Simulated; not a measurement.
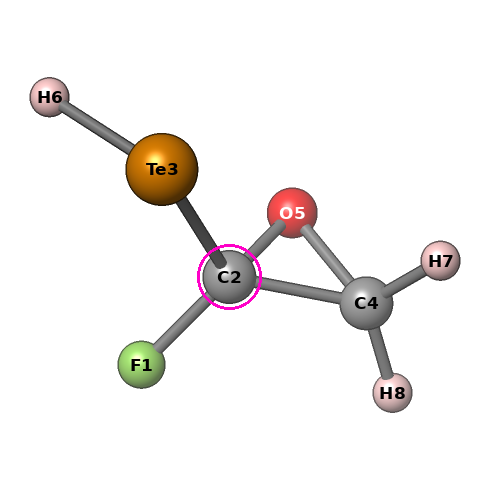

Atoms fade into the background with distance from the viewer. Circles mark the stereogenic atoms. The computed structure is the end point of a PBE-D4/def2-SVP optimisation. No frequency run is at hand to confirm it as a minimum.

Give the R/S and E/Z labels.

Answer. C2: R (priorities Te3 > F1 > O5 > C4).

Give a SMILES with the stereochemistry.

Answer. F[C@@]1([TeH])CO1

A run of the calculation behind this (8 atoms in its input) took 9 s (wall time) on 4 threads of Arm Neoverse V1. The host was shared, and the program was a development build.
